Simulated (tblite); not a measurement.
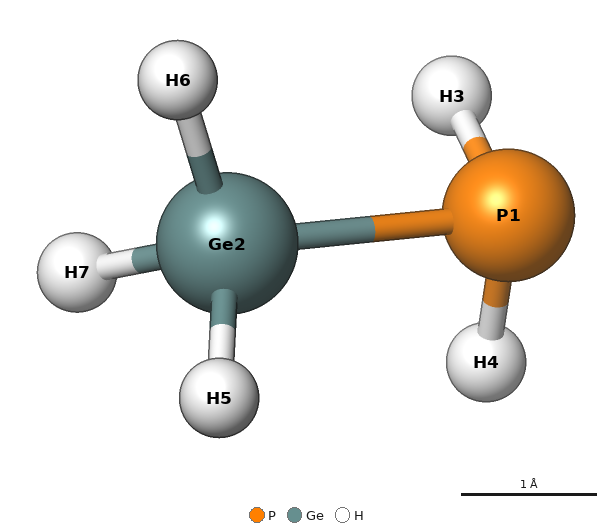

Orthographic view with a scale bar. The geometry was computed by an optimisation with GFN2-xTB. A GFN2-xTB frequency run at this geometry shows a minimum.

Reconstruct the coordinates (Å) as seen: x to the right, y up, z towards the viewer, origin at the mean of the atomic positions.

```xyz
7
GeH5P
P    1.50   0.17  -0.36
Ge  -0.59  -0.04   0.53
H    1.08   1.06  -1.34
H    1.34  -0.92  -1.20
H   -0.65  -1.19   1.49
H   -0.96   1.18   1.32
H   -1.71  -0.26  -0.45
```

Time and hardware: the GFN2-xTB harmonic vibrations run behind this (7 atoms in its input) took 0.06 s of wall time on one thread of Arm Neoverse V2, with a peak memory of 0.18 GiB. The host was shared with other jobs.
